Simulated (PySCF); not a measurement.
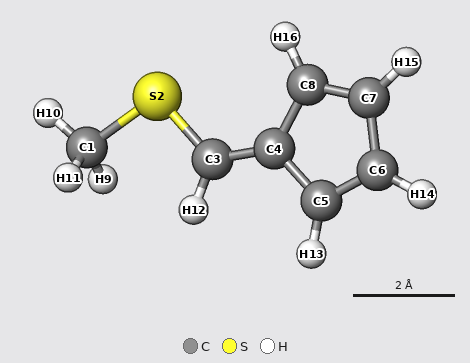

Figure 1. The structure (ball-and-stick view, seen at a tilt; atoms are numbered from 1 in the order of the input).

# NMR shielding calculation of C₇H₈S

The run: NMR shielding calculation of C₇H₈S, SMILES CSC=C1C=CC=C1. Method and program: GIAO B3LYP/pcSseg-1 NMR shielding, non-relativistic, gas phase (PySCF 2.14.0).

The geometry comes from this level: GFN2-xTB. Figures and captions count atoms from 1; the log counts them from 0 in places.

The input
```
{"job": {"kind": "nmr", "xc": "B3LYP", "basis": "pcSseg-1", "pop": true}, "charge": 0, "multiplicity": 1}
C      3.416544     0.359045     0.177670
S      1.854288     0.194353     1.096862
C      0.740673     0.078501    -0.224316
C     -0.593105    -0.061773    -0.094854
C     -1.543513    -0.160651    -1.191607
C     -2.776209    -0.290484    -0.661786
C     -2.670418    -0.280079     0.783738
C     -1.373691    -0.143722     1.126735
H      3.573894    -0.524305    -0.434067
H      4.208613     0.443393     0.914441
H      3.385495     1.254980    -0.435182
H      1.200759     0.126866    -1.200697
H     -1.271629    -0.132021    -2.230166
H     -3.702614    -0.387217    -1.198941
H     -3.509961    -0.368876     1.449559
H     -0.946724    -0.099067     2.111201
```

The first line tells a small driver script what to run in PySCF; the rest is the geometry in Å.

Launch command:
```bash
OMP_NUM_THREADS=1 python <driver script> task.json out
```

Log
```
coarse grid: 14192 points
cycle   1  E = -669.5333129189  dE =  1.246e+00  |g| = 5.052e-01  |ddm| = 3.974e+00
cycle   2  E = -669.3982429491  dE =  1.351e-01  |g| = 8.519e-01  |ddm| = 1.529e+00
cycle   3  E = -669.5997718712  dE = -2.015e-01  |g| = 1.866e-01  |ddm| = 1.073e+00
cycle   4  E = -669.6087906917  dE = -9.019e-03  |g| = 5.595e-02  |ddm| = 2.256e-01
cycle   5  E = -669.6094287712  dE = -6.381e-04  |g| = 3.073e-02  |ddm| = 8.601e-02
cycle   6  E = -669.6096692668  dE = -2.405e-04  |g| = 5.364e-03  |ddm| = 3.266e-02
cycle   7  E = -669.6096759506  dE = -6.684e-06  |g| = 1.753e-03  |ddm| = 7.845e-03
final grid: 133184 points
cycle   8  E = -669.6740735784  dE = -3.453e-05  |g| = 6.922e-03  |ddm| = 4.426e-02
cycle   9  E = -669.6740626897  dE =  1.089e-05  |g| = 9.362e-03  |ddm| = 1.531e-02
cycle  10  E = -669.6740854253  dE = -2.274e-05  |g| = 1.610e-03  |ddm| = 1.012e-02
cycle  11  E = -669.6740861351  dE = -7.098e-07  |g| = 4.734e-04  |ddm| = 2.111e-03
cycle  12  E = -669.6740861941  dE = -5.895e-08  |g| = 1.209e-04  |ddm| = 6.048e-04
cycle  13  E = -669.6740861975  dE = -3.467e-09  |g| = 3.146e-05  |ddm| = 1.469e-04
cycle  14  E = -669.6740861977  dE = -2.183e-10  |g| = 1.028e-05  |ddm| = 4.176e-05
```

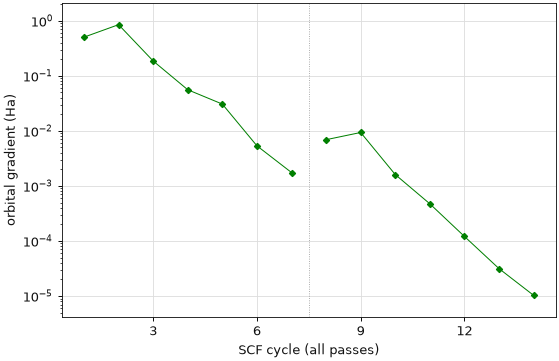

Figure 2. Convergence of the self-consistent field: orbital gradient against the SCF cycle. The dotted line marks the change from a coarse to the final integration grid. The first 7 cycles use a coarse grid, the final grid takes over at cycle 8, and the field converges after 14 cycles in all.

```
converged SCF energy = -669.6740861977

GIAO shielding tensors (ppm)
atom      isotropic    diamagn.    paramagn.     s11        s22        s33       span
  0 C      158.913     249.553     -90.640    136.345    157.009    183.385     47.040
  1 S      431.982    1058.043    -626.061    252.157    436.690    607.098    354.942
  2 C       26.308     259.281    -232.973    -57.862     20.521    116.265    174.127
  3 C       32.962     253.268    -220.306    -53.477     17.210    135.154    188.631
  4 C       54.177     249.008    -194.831    -44.692     68.319    138.905    183.597
  5 C       46.569     254.629    -208.060    -51.367     48.128    142.947    194.315
  6 C       42.739     254.496    -211.757    -55.926     42.623    141.520    197.446
  7 C       59.724     249.496    -189.771    -40.997     68.797    151.373    192.369
  8 H       29.269      29.825      -0.556     24.460     27.491     35.854     11.394
  9 H       29.763      27.833       1.930     25.091     27.006     37.192     12.101
 10 H       29.272      29.828      -0.556     24.466     27.495     35.854     11.388
 11 H       25.165      35.213     -10.048     22.086     22.428     30.980      8.894
 12 H       25.892      32.255      -6.363     24.705     25.085     27.887      3.182
 13 H       25.475      30.967      -5.492     24.371     24.635     27.420      3.049
 14 H       25.265      31.077      -5.811     24.109     24.226     27.461      3.352
 15 H       25.354      32.267      -6.913     22.907     23.788     29.369      6.462
```

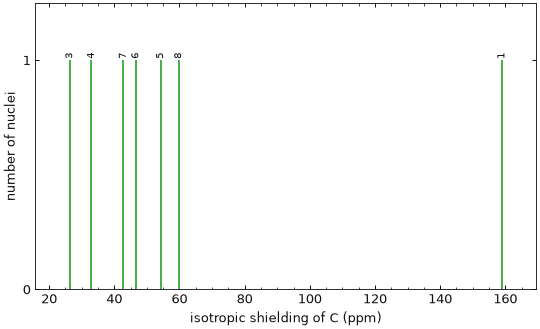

Figure 3. Isotropic shieldings of the carbon nuclei in this fixed geometry, labelled by atom number; shielding grows to the right, so chemical shift grows to the left. The least shielded is C3 (26.3 ppm), the most shielded C1 (158.9 ppm).

Key numbers

| quantity | value |
| --- | --- |
| outcome | converged |
| total energy | −669.674086 hartree |
| HOMO | −5.85 eV |
| LUMO | −1.92 eV |
| dipole moment | 3.00 D |
| isotropic shielding, C | 26.3 to 158.9 ppm |
| isotropic shielding, S | 432.0 ppm |
| isotropic shielding, H | 25.2 to 29.8 ppm |
| hardware | 1 CPU thread, shared host |
| wall time | 30 s |
| peak memory | 0.91 GiB |

Remarks

Settings chosen away from the usual ones: B3LYP/pcSseg-1.

Hardware used: one thread of Arm Neoverse V1. The machine was shared with other jobs.
